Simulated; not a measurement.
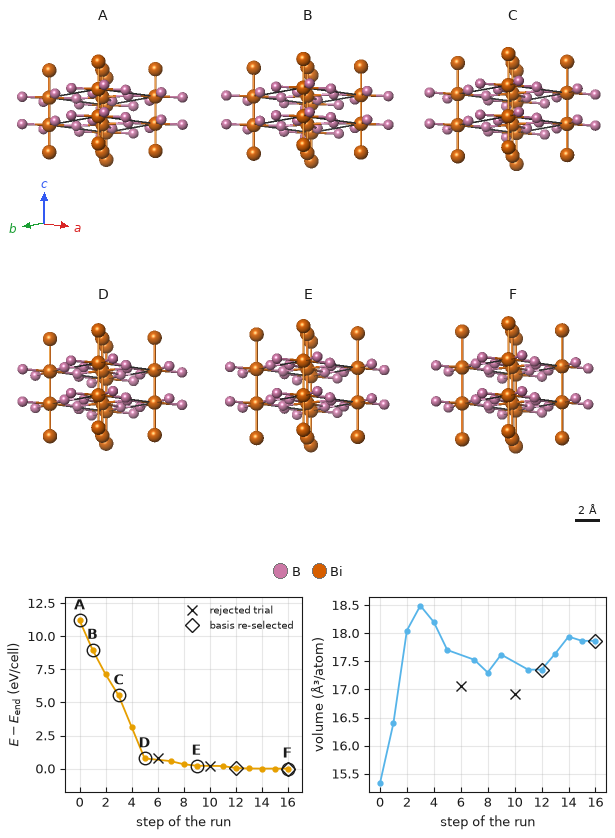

Frames of a relaxation of a crystal of BiB2 (a generated structure, set up in P4/mbm) (coarse preliminary run), marked on the history of the run. A ball-and-stick model of the cell of the calculation, seen from a free direction.

All numbers below come from DFT PBE, scalar-relativistic, plane waves, PAW. Set-up: plane-wave cutoff 420 eV; k-point mesh 4 × 4 × 8; occupations gaussian; smearing width 0.1 eV; no spin polarisation; cell and atoms relaxed; force threshold 0.04 eV/Å; at most 70 steps.

Describe the path.

Over 12 accepted moves (16 points after the start) the energy falls by 11.192 eV per cell of the calculation. The largest force component goes from 0.85 to 0.013 eV/Å. The pressure goes from 42.22 to 0.00 GPa. The line search rejected the trial steps at points 6, 10 of the run, counted from 0. At 2 points the geometry stayed and the basis and grid were re-selected for the new cell (energy shift of 0.150 eV per cell of the calculation at most each time). The largest moves relative to the cell, 0.69 Å, are those of B atoms. Bi stays in place. The volume changes by +16.6 %, with a = b 6.306 → 5.932 Å (−5.9 %), c 2.312 → 3.046 Å (+31.7 %). Some distances before and after: B–B 3.153 → 1.591 Å, Bi–Bi 2.312 → 3.046 Å, B–B 2.312 → 3.046 Å, B–Bi 2.323 → 2.468 Å. New near contacts form: B–B (3.15 → 1.59 Å). Among the angles between lasting bonds that change: Bi–B–Bi 147.4° → 116.3°. The space group stays P4/mbm (No. 127). Energy changes below include the shifts from bases selected anew. From step 0 to 1: B atoms move most (0.03 Å), volume +7.0 %, energy −2.223 eV per cell of the calculation. From step 1 to 3: B atoms move most (0.35 Å), volume +12.8 %, energy −3.442 eV per cell of the calculation. From step 3 to 5: B atoms move most (0.39 Å), volume −4.3 %, energy −4.755 eV per cell of the calculation. From step 5 to 9: volume −0.5 %, energy −0.554 eV per cell of the calculation. From step 9 to 16: volume +1.4 %, energy −0.217 eV per cell of the calculation.

```
step  E − E(0), meV/atom  largest force component, eV/Å  pressure, GPa  volume, Å³/atom                      note
   0                0.00                         0.8526          42.22           15.327                          
   1             -370.49                         0.7890          25.49           16.399                          
   2             -678.44                         0.6617           9.31           18.048                          
   3             -944.24                         1.3170           1.54           18.491                          
   4            -1339.91                         1.9950          -2.21           18.198                          
   5            -1736.71                         0.3482           0.30           17.701                          
   6            -1733.25                         2.6092           6.31           17.062                  rejected
   7            -1770.38                         0.1646           0.63           17.528                          
   8            -1809.70                         0.1252           1.23           17.301                          
   9            -1829.06                         0.0315          -1.04           17.620                          
  10            -1828.99                         0.0295           2.24           16.926                  rejected
  11            -1832.35                         0.0043           0.04           17.352                          
  12            -1857.34                         0.0091           1.73           17.352  same geometry, new basis
  13            -1863.24                         0.0107           0.67           17.633                          
  14            -1864.74                         0.0351          -0.21           17.940                          
  15            -1864.92                         0.0138           0.01           17.864                          
  16            -1865.27                         0.0134           0.00           17.864  same geometry, new basis
```

Run time: the PBE cell relaxation behind this (6 atoms in its input) needed 87 s of wall time on one thread of Arm Neoverse V2, with a peak memory of 0.39 GiB. Launch command: `dft run input.yaml --threads 1 --pin off --max-ram 2560MiB --backend cpu --events-out ev --progress --plain --runs-dir out`. The host was shared with other jobs. The program was a development build.
